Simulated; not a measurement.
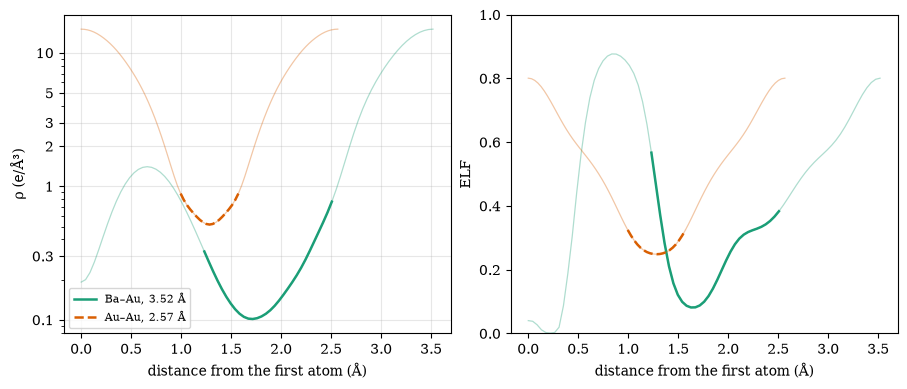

Figure. BaAu₂. Valence pseudo-density and electron localisation function along straight lines between neighbouring atoms. Thin, pale parts lie inside the atomic spheres.

Space group P6/mmm; started from the AlB2 prototype; computed pressure about 9 GPa in this cell.

Computed with an electronic-structure code, DFT PBE, scalar-relativistic, plane waves, PAW.

In a PAW calculation such maps are meaningful between the atoms, not at the nuclei.

**What can be read from the curves?**

Ba–Au (3.52 Å): the density is about 0.1 e/Å³ at the midpoint; the ELF is about 0.10 at the midpoint (no shared electron pair shows on this line).
Au–Au (2.57 Å): ρ at the midpoint is about 0.52 e/Å³; the ELF is about 0.25 at the midpoint: no shared electron pair shows on this line.

Time and hardware: the PBE single point behind this (3 atoms in its input) took 8.9 s (wall time) on 4 threads of Arm Neoverse V1, with a peak memory of 0.57 GiB. The host was shared, and the program was a development build.
